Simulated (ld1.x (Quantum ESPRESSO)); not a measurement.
**Pseudopotential generation for H: ultrasoft, LDA (PW92)**

Aim: build the potential from the settings below, then test how well it stands in for the atom: other configurations, scattering, ghost states and the plane-wave cutoff that it needs.

Method: ld1.x (Quantum ESPRESSO) 7.5, LDA (PW92), scalar-relativistic.

### Step 1. The atom and the settings

The settings as typed:

| Item | Value |
| --- | --- |
| element | hydrogen (H, Z = 1) |
| type | ultrasoft |
| frozen core | none |
| valence charge | 1 |
| reference configuration | 1s0.75 (charge +0.25) |
| partial waves | 1s (bound): rcut 1.00, rcutus 1.25 bohr; 1s channel at 0.05 Ry: rcut 1.00, rcutus 1.25 bohr |
| local potential | all-electron potential smoothed inside 1.25 bohr (lloc = -1) |
| core correction | not asked for |
| augmentation charge | PSQ, inside the norm-conserving radii |

### Step 2. The generation run

File H.in:

```
 &input
   title='H', zed=1., rel=1, dft='PW', iswitch=3,
   config='1s0.75',
   nld=1, rlderiv=1.35, eminld=-3.0, emaxld=5.0, deld=0.02
 /
 &inputp
   pseudotype=3, tm=.true., lloc=-1, rcloc=1.25,
   nlcc=.false.,
   which_augfun='PSQ', rmatch_augfun_nc=.true.,
   file_pseudopw='H.UPF', file_wfcaegen='ae.wfc', file_wfcncgen='nc.wfc', file_beta='beta', file_chi='chi', file_wfcusgen='us.wfc'
 /
2
1S  1  0   0.75   0.00  1.00  1.25  0.0
1S  1  0   0.00   0.05  1.00  1.25  0.0
 &test
   configts(1)='1s0.75'
 /
```

Started as:

```sh
ld1.x < H.in > H.out
```

What the program wrote to H.out (without the banner and most projector matrices):

```text
     Program LD1 v.7.5
     --------------------------- All-electron run ----------------------------

     H
     scalar relativistic calculation

     atomic number is  1.00
     dft =PW   lsd =0 sic =0 latt =0  beta=0.20 tr2=1.0E-14
     Exchange-correlation= PW
                           (   1   4   0   0   0   0   0)
     mesh = 929 r(mesh) =  99.48432 a.u. xmin = -7.00 dx = 0.01250
     1 Ry =  13.60569312 eV, c = 137.03599908

     n l     nl                  e(Ry)          e(Ha)          e(eV)
     1 0     1S 1( 0.75)        -0.6801        -0.3401        -9.2536

     final scf error:  9.0E-15 reached in  11 iterations

     Etot =      -0.748348 Ry,      -0.374174 Ha,     -10.181795 eV

     Ekin =       0.717641 Ry,       0.358821 Ha,       9.764010 eV
     Encl =      -1.467041 Ry,      -0.733521 Ha,     -19.960116 eV
     Eh   =       0.341495 Ry,       0.170748 Ha,       4.646280 eV
     Exc  =      -0.340443 Ry,      -0.170222 Ha,      -4.631969 eV

     normalization and overlap integrals

     s(1S/1S) =  1.000000  <r> =   1.5499  <r2> =    3.2312  r(max) =   1.0126

     ------------------------ End of All-electron run ------------------------

     --------------------- Generating US pseudopotential ---------------------

      Generating local potential from pseudized AE potential:
      Matching radius rcloc =   1.2500

      Local pseudo, rcloc= 1.252 Estimated cut-off energy=    14.44 Ry
      Wfc-us  1S rcutus= 1.252  Estimated cut-off energy=    28.90 Ry
      Wfc-us  1S rcutus= 1.252  Estimated cut-off energy=    31.33 Ry

     Q pseudized with Bessel functions
     Expected ecutrho=     232.1839 due to l1=  0   l2=  0

     ------------------- End of pseudopotential generation -------------------

     [... the all-electron block is printed once more ...]


     Computing logarithmic derivative in   1.35835
     Computing logarithmic derivative in   1.35835
     Computing the partial wave expansion
     R is outside the sphere for l=    0 j= 0.00
     R is outside the sphere for l=    0 j= 0.00

     ---------------------- Testing the pseudopotential ----------------------

     H
     scalar relativistic calculation

     atomic number is  1.00   valence charge is  1.00
     dft =PW   lsd =0 sic =0 latt =0  beta=0.20 tr2=1.0E-14
     mesh = 929 r(mesh) =  99.48432 xmin = -7.00 dx = 0.01250

     n l     nl             e AE (Ry)        e PS (Ry)    De AE-PS (Ry)
     1 0     1S   1( 0.75)       -0.68012       -0.68013        0.00000

     eps = 7.2E-15  iter =  3

     Etot =      -0.748348 Ry,      -0.374174 Ha,     -10.181795 eV
     Etotps =    -0.748252 Ry,      -0.374126 Ha,     -10.180486 eV

     Ekin =       0.635196 Ry,       0.317598 Ha,       8.642288 eV
     Encl =      -1.239319 Ry,      -0.619659 Ha,     -16.861791 eV
     Ehrt =       0.341298 Ry,       0.170649 Ha,       4.643602 eV
     Ecxc =      -0.340134 Ry,      -0.170067 Ha,      -4.627765 eV
     Epseu=      -0.145294 Ry,      -0.072647 Ha,      -1.976820 eV

     ---------------------- End of pseudopotential test ----------------------
```

Wall time 0.23 s (1 thread of Neoverse-V1, shared host). (Generation and the later configuration tests together.)

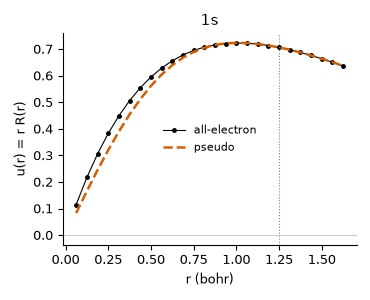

All-electron and pseudo partial waves (1s), with the matching radii dotted. The curves join 26 sampled radii.

### Step 3. Transferability test

File H.test.in:

```
 &input
   title='H', zed=1., rel=1, dft='PW', iswitch=2,
   config='1s0.75'
 /
 &test
   file_pseudo='H.UPF', nconf=5,
   configts(1)='1s0.75',
   configts(2)='1s1',
   configts(3)='1s0.5',
   configts(4)='1s0.75', lsdts(4)=1,
   configts(5)='1s1', lsdts(5)=1
 /
```

Started as:

```sh
ld1.x < H.test.in > H.test.out
```

H.test.out, the pseudopotential blocks:

```text
     ---------------------- Testing the pseudopotential ----------------------

     H
     scalar relativistic calculation

     atomic number is  1.00   valence charge is  1.00
     dft =PW   lsd =0 sic =0 latt =0  beta=0.20 tr2=1.0E-14
     mesh = 929 r(mesh) =  99.48432 xmin = -7.00 dx = 0.01250

     n l     nl             e AE (Ry)        e PS (Ry)    De AE-PS (Ry)
     1 0     1S   1( 0.75)       -0.68012       -0.68013        0.00000

     eps = 7.2E-15  iter =  3

     Etot =      -0.748348 Ry,      -0.374174 Ha,     -10.181795 eV
     Etotps =    -0.748252 Ry,      -0.374126 Ha,     -10.180486 eV

     Ekin =       0.635196 Ry,       0.317598 Ha,       8.642288 eV
     Encl =      -1.239319 Ry,      -0.619659 Ha,     -16.861791 eV
     Ehrt =       0.341298 Ry,       0.170649 Ha,       4.643602 eV
     Ecxc =      -0.340134 Ry,      -0.170067 Ha,      -4.627765 eV
     Epseu=      -0.145294 Ry,      -0.072647 Ha,      -1.976820 eV

     ---------------------- End of pseudopotential test ----------------------
```

4 tests gave no usable energy difference (1s1; 1s0.5); the test run stopped with "negative rho".

### Step 4. Does it scatter like the atom?

Taken from the files of the generation run. The phase is arctan(r·u′/u) with u = r·R, unwrapped, with energies in Ry. A pole is an energy at which the radial function vanishes at the test radius. The pseudo phase is shifted by a multiple of π to meet the all-electron one at the reference energy. Levels narrower than the energy grid can be missing from the poles. The last column is the largest difference on the grid between −1 and +1 Ry.

```tsv
channel	radius (bohr)	reference (Ry)	poles AE	poles PS	window around the reference with phases within 0.05 rad (Ry)	largest difference near zero (rad)
s	1.36	-0.68	1.88	1.88	the whole range	0.000
```

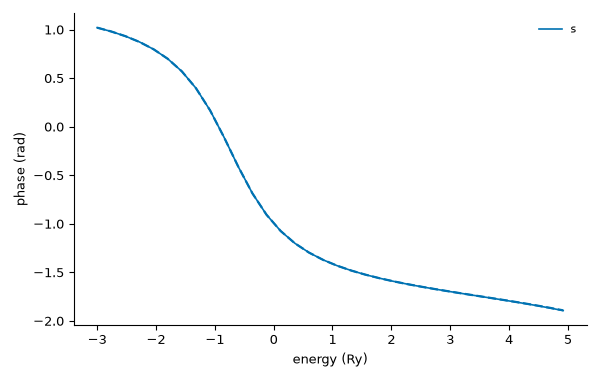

Phases by channel: all-electron solid, pseudo dashed.

### Step 5. Plane-wave convergence, by spherical Bessel functions

This step uses the generator's waves and projectors in a separate script. Basis: spherical Bessel functions vanishing at 20 bohr, q² up to the cutoff; potential fixed at the reference.

All-electron valence levels (Ry): 1s -0.6801. The lowest levels of each channel (Ry) by cutoff; the last column sums, over occupied levels, occupation times the distance from the level at 400 Ry. A positive value at high cutoff is not a bound level.

| cutoff (Ry) | s #1 | p #1 | d #1 | f #1 | Σ f·Δε (mRy) |
| --- | --- | --- | --- | --- | --- |
| 8 | -0.6445 | -0.0325 | 0.0362 | 0.0820 | 26.7 |
| 10 | -0.6579 | -0.0325 | 0.0362 | 0.0820 | 16.6 |
| 12 | -0.6669 | -0.0326 | 0.0362 | 0.0820 | 9.9 |
| 15 | -0.6726 | -0.0326 | 0.0362 | 0.0820 | 5.6 |
| 21 | -0.6787 | -0.0326 | 0.0362 | 0.0820 | 1.1 |
| 25 | -0.6795 | -0.0326 | 0.0362 | 0.0820 | 0.5 |
| 30 | -0.6800 | -0.0326 | 0.0362 | 0.0820 | 0.1 |
| 35 | -0.6801 | -0.0326 | 0.0362 | 0.0820 | 0.0 |
| 400 | -0.6801 | -0.0326 | 0.0362 | 0.0820 | 0.0 |

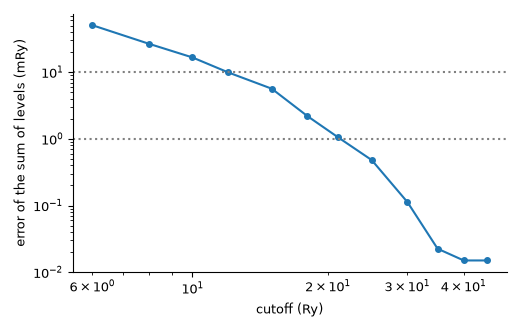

Occupation-weighted error of the valence levels against the cutoff; the dotted lines mark 10 and 1 mRy.

The sum stays within 10 mRy from 12 Ry and within 1 mRy from 25 Ry. The sum leaves out empty levels, which can need more. Ghost test: no level below the all-electron spectrum of its channel (s, p, d, f tested).

### Step 6. Results

| quantity | value |
| --- | --- |
| cutoffs for 10 and 1 mRy, occupied levels | 12 Ry and 25 Ry |
| bound ghosts | none found |
| configuration tests | no usable energy difference |
| largest phase difference near zero energy, channels read | 0.000 rad |
| lowest eigenvalue of the overlap (Bessel basis) | 0.986 (s) |
| density cutoff estimated by the generator | 232 Ry |

**Reading.** The test run broke off, so later configurations gave nothing; no test gave an energy difference. It counts as soft on the atom at that tolerance, with 12 Ry needed at the looser tolerance. No bound ghost shows below the valence levels. Near zero energy the phases of the channels with partial waves agree within 0.001 rad.
